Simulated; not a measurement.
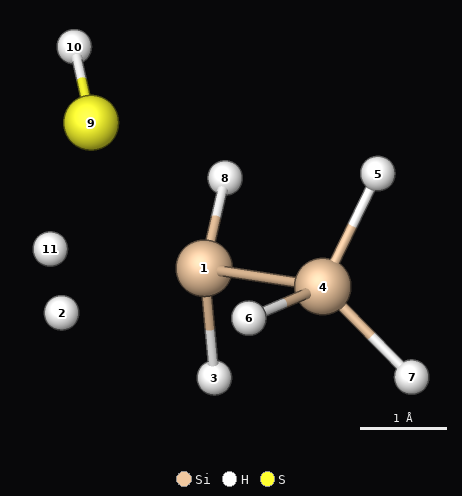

Fig. 1: The starting structure (ball-and-stick view, seen at a tilt; atoms are numbered from 1 in the order of the input).

# Run report: Si$_{2}$H$_{8}$S, molecular dynamics (part 1 of 3)

- system: Si$_{2}$H$_{8}$S
- method: RKS PBE0-D4/6-31G*

It belongs to a series of runs on one base structure; here: dynamics from the highest image of the converged band. Figures and captions count atoms from 1; the log counts them from 0 in places.

Output:
```
Engine: dft, aarch64-unknown-linux-gnu
Functional definition: PBE0
  parameter a = 0.25
  parameter kappa = 0.804
  parameter beta = 0.06672455060314922
  exchange = (1 - a)*pbe_x(kappa = kappa, mu = beta*pi^2/3) + a*exact_x
  correlation = pbe_c(beta = beta)
793 factors; integrals over basis functions are off by at most 7.8e-4 eV
mean field evaluation 1: about -26705.0619 eV, gradient 1.5e1 eV
mean field evaluation 2: about -26704.6269 eV, gradient 1.9e1 eV
mean field evaluation 4: about -26705.8677 eV, gradient 6.6e-1 eV
mean field evaluation 8: about -26705.8865 eV, gradient 2.2e-2 eV
mean field -26705.88646052 eV, -981.4232255242 hartree, gradient 4.5e-5 eV, S^2 0.000000; 0 other end points of the search recorded, 0 dependent functions left out
the calculation of the forces begins
reference -26705.88648995 eV, -981.4232266058 hartree; 26, 26 occupied and 47, 47 virtual orbitals, 793 factors
md step     0: t =     0.00 fs  T =   300.0 K  F+E_penalty+E_count = -26706.10614925 eV  E_kin = 0.349002 eV  conserved = -26705.75714725 eV  (24 SCF iters)
these checks for a lower state are left out or cut short: starts, cluster_reference, orbital_swaps, neighbouring_geometries, increment
793 factors; integrals over basis functions are off by at most 7.8e-4 eV
mean field evaluation 16: about -26705.8626 eV, gradient 6.0e-1 eV
mean field -26705.88164771 eV, -981.4230486568 hartree, gradient 2.1e-5 eV, S^2 0.000000; 0 other end points of the search recorded, 0 dependent functions left out
the calculation of the forces begins
reference -26705.88167713 eV, -981.4230497379 hartree; 26, 26 occupied and 47, 47 virtual orbitals, 793 factors
md step     1: t =     0.50 fs  T =   296.0 K  F+E_penalty+E_count = -26706.10141945 eV  E_kin = 0.344347 eV  conserved = -26705.75707217 eV  (23 SCF iters)
[... from here on the SCF iterations and repeated set-up lines of each step are left out, up to the last step ...]
md step     2: t =     1.00 fs  T =   284.5 K  F+E_penalty+E_count = -26706.08787139 eV  E_kin = 0.330949 eV  conserved = -26705.75692235 eV  (23 SCF iters)
md step     3: t =     1.50 fs  T =   267.4 K  F+E_penalty+E_count = -26706.06776053 eV  E_kin = 0.311034 eV  conserved = -26705.75672634 eV  (23 SCF iters)
md step     4: t =     2.00 fs  T =   247.2 K  F+E_penalty+E_count = -26706.04409468 eV  E_kin = 0.287577 eV  conserved = -26705.75651752 eV  (23 SCF iters)
md step     5: t =     2.50 fs  T =   226.7 K  F+E_penalty+E_count = -26706.02011277 eV  E_kin = 0.263785 eV  conserved = -26705.75632789 eV  (23 SCF iters)
md step     6: t =     3.00 fs  T =   208.5 K  F+E_penalty+E_count = -26705.99877656 eV  E_kin = 0.242593 eV  conserved = -26705.75618383 eV  (23 SCF iters)
md step     7: t =     3.50 fs  T =   194.5 K  F+E_penalty+E_count = -26705.98235014 eV  E_kin = 0.226248 eV  conserved = -26705.75610234 eV  (23 SCF iters)
md step     8: t =     4.00 fs  T =   185.7 K  F+E_penalty+E_count = -26705.97212998 eV  E_kin = 0.216042 eV  conserved = -26705.75608803 eV  (23 SCF iters)
md step     9: t =     4.50 fs  T =   182.4 K  F+E_penalty+E_count = -26705.96836400 eV  E_kin = 0.212230 eV  conserved = -26705.75613369 eV  (23 SCF iters)
md step    10: t =     5.00 fs  T =   184.1 K  F+E_penalty+E_count = -26705.97035729 eV  E_kin = 0.214134 eV  conserved = -26705.75622293 eV  (23 SCF iters)
md step    11: t =     5.50 fs  T =   189.4 K  F+E_penalty+E_count = -26705.97672741 eV  E_kin = 0.220393 eV  conserved = -26705.75633408 eV  (23 SCF iters)
md step    12: t =     6.00 fs  T =   197.1 K  F+E_penalty+E_count = -26705.98574810 eV  E_kin = 0.229305 eV  conserved = -26705.75644297 eV  (24 SCF iters)
md step    13: t =     6.50 fs  T =   205.6 K  F+E_penalty+E_count = -26705.99572488 eV  E_kin = 0.239196 eV  conserved = -26705.75652853 eV  (24 SCF iters)
md step    14: t =     7.00 fs  T =   213.8 K  F+E_penalty+E_count = -26706.00534678 eV  E_kin = 0.248775 eV  conserved = -26705.75657139 eV  (28 SCF iters)
md step    15: t =     7.50 fs  T =   221.3 K  F+E_penalty+E_count = -26706.01400127 eV  E_kin = 0.257446 eV  conserved = -26705.75655558 eV  (27 SCF iters)
md step    16: t =     8.00 fs  T =   228.3 K  F+E_penalty+E_count = -26706.02203924 eV  E_kin = 0.265571 eV  conserved = -26705.75646805 eV  (28 SCF iters)
md step    17: t =     8.50 fs  T =   236.1 K  F+E_penalty+E_count = -26706.03098441 eV  E_kin = 0.274683 eV  conserved = -26705.75630169 eV  (28 SCF iters)
md step    18: t =     9.00 fs  T =   247.2 K  F+E_penalty+E_count = -26706.04364767 eV  E_kin = 0.287587 eV  conserved = -26705.75606038 eV  (28 SCF iters)
md step    19: t =     9.50 fs  T =   265.0 K  F+E_penalty+E_count = -26706.06406615 eV  E_kin = 0.308298 eV  conserved = -26705.75576840 eV  (25 SCF iters)
md step    20: t =    10.00 fs  T =   293.7 K  F+E_penalty+E_count = -26706.09713450 eV  E_kin = 0.341654 eV  conserved = -26705.75548056 eV  (28 SCF iters)
md step    21: t =    10.50 fs  T =   337.4 K  F+E_penalty+E_count = -26706.14777862 eV  E_kin = 0.392484 eV  conserved = -26705.75529460 eV  (27 SCF iters)
md step    22: t =    11.00 fs  T =   399.0 K  F+E_penalty+E_count = -26706.21952748 eV  E_kin = 0.464171 eV  conserved = -26705.75535689 eV  (27 SCF iters, 3 dispersion substeps)
md step    23: t =    11.50 fs  T =   478.4 K  F+E_penalty+E_count = -26706.31242230 eV  E_kin = 0.556566 eV  conserved = -26705.75585645 eV  (27 SCF iters, 3 dispersion substeps)
md step    24: t =    12.00 fs  T =   570.3 K  F+E_penalty+E_count = -26706.42039638 eV  E_kin = 0.663407 eV  conserved = -26705.75698967 eV  (27 SCF iters, 3 dispersion substeps)
md step    25: t =    12.50 fs  T =   661.8 K  F+E_penalty+E_count = -26706.52873073 eV  E_kin = 0.769877 eV  conserved = -26705.75885367 eV  (27 SCF iters, 3 dispersion substeps)
md step    26: t =    13.00 fs  T =   732.5 K  F+E_penalty+E_count = -26706.61329657 eV  E_kin = 0.852098 eV  conserved = -26705.76119840 eV  (27 SCF iters, 3 dispersion substeps)
md step    27: t =    13.50 fs  T =   758.2 K  F+E_penalty+E_count = -26706.64512102 eV  E_kin = 0.882005 eV  conserved = -26705.76311590 eV  (27 SCF iters, 3 dispersion substeps)
md step    28: t =    14.00 fs  T =   723.3 K  F+E_penalty+E_count = -26706.60442605 eV  E_kin = 0.841422 eV  conserved = -26705.76300433 eV  (27 SCF iters, 3 dispersion substeps)
md step    29: t =    14.50 fs  T =   639.1 K  F+E_penalty+E_count = -26706.50316572 eV  E_kin = 0.743512 eV  conserved = -26705.75965407 eV  (26 SCF iters, 3 dispersion substeps)
md step    30: t =    15.00 fs  T =   554.3 K  F+E_penalty+E_count = -26706.39927647 eV  E_kin = 0.644887 eV  conserved = -26705.75438905 eV  (26 SCF iters, 3 dispersion substeps)
md step    31: t =    15.50 fs  T =   535.0 K  F+E_penalty+E_count = -26706.37381061 eV  E_kin = 0.622373 eV  conserved = -26705.75143732 eV  (26 SCF iters, 3 dispersion substeps)
md step    32: t =    16.00 fs  T =   616.2 K  F+E_penalty+E_count = -26706.47047780 eV  E_kin = 0.716794 eV  conserved = -26705.75368403 eV  (26 SCF iters, 3 dispersion substeps)
md step    33: t =    16.50 fs  T =   771.4 K  F+E_penalty+E_count = -26706.65633493 eV  E_kin = 0.897420 eV  conserved = -26705.75891507 eV  (26 SCF iters, 3 dispersion substeps)
md step    34: t =    17.00 fs  T =   936.3 K  F+E_penalty+E_count = -26706.85208708 eV  E_kin = 1.089259 eV  conserved = -26705.76282825 eV  (26 SCF iters, 3 dispersion substeps)
md step    35: t =    17.50 fs  T =  1056.9 K  F+E_penalty+E_count = -26706.99320124 eV  E_kin = 1.229551 eV  conserved = -26705.76365026 eV  (26 SCF iters, 3 dispersion substeps)
md step    36: t =    18.00 fs  T =  1114.6 K  F+E_penalty+E_count = -26707.05892991 eV  E_kin = 1.296632 eV  conserved = -26705.76229806 eV  (26 SCF iters, 3 dispersion substeps)
md step    37: t =    18.50 fs  T =  1119.3 K  F+E_penalty+E_count = -26707.06239516 eV  E_kin = 1.302091 eV  conserved = -26705.76030375 eV  (26 SCF iters, 3 dispersion substeps)
md step    38: t =    19.00 fs  T =  1092.1 K  F+E_penalty+E_count = -26707.02910811 eV  E_kin = 1.270505 eV  conserved = -26705.75860351 eV  (24 SCF iters, 3 dispersion substeps)
md step    39: t =    19.50 fs  T =  1052.9 K  F+E_penalty+E_count = -26706.98241497 eV  E_kin = 1.224935 eV  conserved = -26705.75748025 eV  (27 SCF iters, 3 dispersion substeps)
md step    40: t =    20.00 fs  T =  1015.6 K  F+E_penalty+E_count = -26706.93831145 eV  E_kin = 1.181455 eV  conserved = -26705.75685683 eV  (28 SCF iters, 3 dispersion substeps)
md step    41: t =    20.50 fs  T =   987.9 K  F+E_penalty+E_count = -26706.90584561 eV  E_kin = 1.149290 eV  conserved = -26705.75655608 eV  (28 SCF iters, 3 dispersion substeps)
md step    42: t =    21.00 fs  T =   973.9 K  F+E_penalty+E_count = -26706.88940002 eV  E_kin = 1.132980 eV  conserved = -26705.75642020 eV  (28 SCF iters, 3 dispersion substeps)
md step    43: t =    21.50 fs  T =   975.3 K  F+E_penalty+E_count = -26706.89090803 eV  E_kin = 1.134560 eV  conserved = -26705.75634796 eV  (28 SCF iters, 3 dispersion substeps)
md step    44: t =    22.00 fs  T =   992.9 K  F+E_penalty+E_count = -26706.91133259 eV  E_kin = 1.155039 eV  conserved = -26705.75629320 eV  (28 SCF iters, 3 dispersion substeps)
md step    45: t =    22.50 fs  T =  1027.3 K  F+E_penalty+E_count = -26706.95136303 eV  E_kin = 1.195111 eV  conserved = -26705.75625220 eV  (28 SCF iters, 3 dispersion substeps)
md step    46: t =    23.00 fs  T =  1079.0 K  F+E_penalty+E_count = -26707.01148458 eV  E_kin = 1.255233 eV  conserved = -26705.75625138 eV  (28 SCF iters, 3 dispersion substeps)
md step    47: t =    23.50 fs  T =  1147.8 K  F+E_penalty+E_count = -26707.09157712 eV  E_kin = 1.335235 eV  conserved = -26705.75634174 eV  (28 SCF iters, 3 dispersion substeps)
md step    48: t =    24.00 fs  T =  1232.3 K  F+E_penalty+E_count = -26707.19013382 eV  E_kin = 1.433534 eV  conserved = -26705.75659991 eV  (28 SCF iters, 3 dispersion substeps)
md step    49: t =    24.50 fs  T =  1328.9 K  F+E_penalty+E_count = -26707.30313178 eV  E_kin = 1.546010 eV  conserved = -26705.75712223 eV  (27 SCF iters, 3 dispersion substeps)
md step    50: t =    25.00 fs  T =  1430.9 K  F+E_penalty+E_count = -26707.42265552 eV  E_kin = 1.664650 eV  conserved = -26705.75800532 eV  (26 SCF iters, 3 dispersion substeps)
md step    51: t =    25.50 fs  T =  1527.0 K  F+E_penalty+E_count = -26707.53564471 eV  E_kin = 1.776366 eV  conserved = -26705.75927886 eV  (26 SCF iters, 3 dispersion substeps)
md step    52: t =    26.00 fs  T =  1601.5 K  F+E_penalty+E_count = -26707.62383121 eV  E_kin = 1.863070 eV  conserved = -26705.76076138 eV  (26 SCF iters, 3 dispersion substeps)
md step    53: t =    26.50 fs  T =  1637.6 K  F+E_penalty+E_count = -26707.66698376 eV  E_kin = 1.905117 eV  conserved = -26705.76186662 eV  (26 SCF iters, 3 dispersion substeps)
md step    54: t =    27.00 fs  T =  1624.9 K  F+E_penalty+E_count = -26707.65193396 eV  E_kin = 1.890335 eV  conserved = -26705.76159883 eV  (26 SCF iters, 3 dispersion substeps)
md step    55: t =    27.50 fs  T =  1571.0 K  F+E_penalty+E_count = -26707.58677364 eV  E_kin = 1.827630 eV  conserved = -26705.75914316 eV  (26 SCF iters, 3 dispersion substeps)
md step    56: t =    28.00 fs  T =  1509.2 K  F+E_penalty+E_count = -26707.51085608 eV  E_kin = 1.755673 eV  conserved = -26705.75518312 eV  (22 SCF iters, 3 dispersion substeps)
md step    57: t =    28.50 fs  T =  1487.5 K  F+E_penalty+E_count = -26707.48286129 eV  E_kin = 1.730436 eV  conserved = -26705.75242525 eV  (26 SCF iters, 3 dispersion substeps)
md step    58: t =    29.00 fs  T =  1537.6 K  F+E_penalty+E_count = -26707.54213022 eV  E_kin = 1.788746 eV  conserved = -26705.75338440 eV  (26 SCF iters, 3 dispersion substeps)
md step    59: t =    29.50 fs  T =  1647.9 K  F+E_penalty+E_count = -26707.67451108 eV  E_kin = 1.917111 eV  conserved = -26705.75740048 eV  (26 SCF iters, 3 dispersion substeps)
md step    60: t =    30.00 fs  T =  1770.8 K  F+E_penalty+E_count = -26707.82141045 eV  E_kin = 2.060014 eV  conserved = -26705.76139622 eV  (26 SCF iters, 3 dispersion substeps)
md step    61: t =    30.50 fs  T =  1856.0 K  F+E_penalty+E_count = -26707.92229099 eV  E_kin = 2.159119 eV  conserved = -26705.76317187 eV  (26 SCF iters, 3 dispersion substeps)
md step    62: t =    31.00 fs  T =  1877.7 K  F+E_penalty+E_count = -26707.94710977 eV  E_kin = 2.184435 eV  conserved = -26705.76267435 eV  (26 SCF iters, 3 dispersion substeps)
md step    63: t =    31.50 fs  T =  1838.2 K  F+E_penalty+E_count = -26707.89935419 eV  E_kin = 2.138408 eV  conserved = -26705.76094581 eV  (26 SCF iters, 3 dispersion substeps)
md step    64: t =    32.00 fs  T =  1756.3 K  F+E_penalty+E_count = -26707.80214897 eV  E_kin = 2.043173 eV  conserved = -26705.75897594 eV  (26 SCF iters, 3 dispersion substeps)
md step    65: t =    32.50 fs  T =  1655.9 K  F+E_penalty+E_count = -26707.68368653 eV  E_kin = 1.926355 eV  conserved = -26705.75733192 eV  (26 SCF iters, 3 dispersion substeps)
md step    66: t =    33.00 fs  T =  1557.7 K  F+E_penalty+E_count = -26707.56830108 eV  E_kin = 1.812083 eV  conserved = -26705.75621795 eV  (26 SCF iters, 3 dispersion substeps)
md step    67: t =    33.50 fs  T =  1476.1 K  F+E_penalty+E_count = -26707.47285633 eV  E_kin = 1.717226 eV  conserved = -26705.75563078 eV  (27 SCF iters, 3 dispersion substeps)
md step    68: t =    34.00 fs  T =  1419.2 K  F+E_penalty+E_count = -26707.40644297 eV  E_kin = 1.650982 eV  conserved = -26705.75546054 eV  (27 SCF iters, 3 dispersion substeps)
md step    69: t =    34.50 fs  T =  1389.3 K  F+E_penalty+E_count = -26707.37182044 eV  E_kin = 1.616262 eV  conserved = -26705.75555889 eV  (28 SCF iters, 3 dispersion substeps)
md step    70: t =    35.00 fs  T =  1385.5 K  F+E_penalty+E_count = -26707.36755135 eV  E_kin = 1.611764 eV  conserved = -26705.75578711 eV  (28 SCF iters, 3 dispersion substeps)
md step    71: t =    35.50 fs  T =  1404.6 K  F+E_penalty+E_count = -26707.39007720 eV  E_kin = 1.634032 eV  conserved = -26705.75604544 eV  (28 SCF iters, 3 dispersion substeps)
md step    72: t =    36.00 fs  T =  1443.2 K  F+E_penalty+E_count = -26707.43524203 eV  E_kin = 1.678952 eV  conserved = -26705.75628987 eV  (27 SCF iters, 3 dispersion substeps)
md step    73: t =    36.50 fs  T =  1497.8 K  F+E_penalty+E_count = -26707.49901871 eV  E_kin = 1.742491 eV  conserved = -26705.75652799 eV  (23 SCF iters, 3 dispersion substeps)
md step    74: t =    37.00 fs  T =  1565.0 K  F+E_penalty+E_count = -26707.57744797 eV  E_kin = 1.820637 eV  conserved = -26705.75681054 eV  (28 SCF iters, 3 dispersion substeps)
md step    75: t =    37.50 fs  T =  1640.7 K  F+E_penalty+E_count = -26707.66592538 eV  E_kin = 1.908705 eV  conserved = -26705.75722008 eV  (27 SCF iters, 3 dispersion substeps)
md step    76: t =    38.00 fs  T =  1719.3 K  F+E_penalty+E_count = -26707.75803275 eV  E_kin = 2.000179 eV  conserved = -26705.75785381 eV  (26 SCF iters, 3 dispersion substeps)
md step    77: t =    38.50 fs  T =  1792.6 K  F+E_penalty+E_count = -26707.84420015 eV  E_kin = 2.085411 eV  conserved = -26705.75878948 eV  (26 SCF iters, 3 dispersion substeps)
md step    78: t =    39.00 fs  T =  1848.8 K  F+E_penalty+E_count = -26707.91077269 eV  E_kin = 2.150766 eV  conserved = -26705.76000664 eV  (26 SCF iters, 3 dispersion substeps)
md step    79: t =    39.50 fs  T =  1873.5 K  F+E_penalty+E_count = -26707.94070063 eV  E_kin = 2.179461 eV  conserved = -26705.76123951 eV  (27 SCF iters, 3 dispersion substeps)
md step    80: t =    40.00 fs  T =  1853.4 K  F+E_penalty+E_count = -26707.91793526 eV  E_kin = 2.156108 eV  conserved = -26705.76182694 eV  (26 SCF iters, 3 dispersion substeps)
md step    81: t =    40.50 fs  T =  1785.0 K  F+E_penalty+E_count = -26707.83734846 eV  E_kin = 2.076540 eV  conserved = -26705.76080875 eV  (26 SCF iters, 3 dispersion substeps)
md step    82: t =    41.00 fs  T =  1685.1 K  F+E_penalty+E_count = -26707.71804332 eV  E_kin = 1.960374 eV  conserved = -26705.75766882 eV  (26 SCF iters, 3 dispersion substeps)
md step    83: t =    41.50 fs  T =  1594.8 K  F+E_penalty+E_count = -26707.60885267 eV  E_kin = 1.855269 eV  conserved = -26705.75358401 eV  (26 SCF iters, 3 dispersion substeps)
```

Cost: the PBE0-D4/6-31G* dynamics run behind this (11 atoms in its input) took 6.8 min (wall time) on one thread of Arm Neoverse V2, with a peak memory of 0.15 GiB. Command: `dft run input.yaml --threads 1 --pin off --max-ram 2048MiB --backend cpu --events-out ev --progress --plain --runs-dir out`. The host was shared, and the program was a development build.
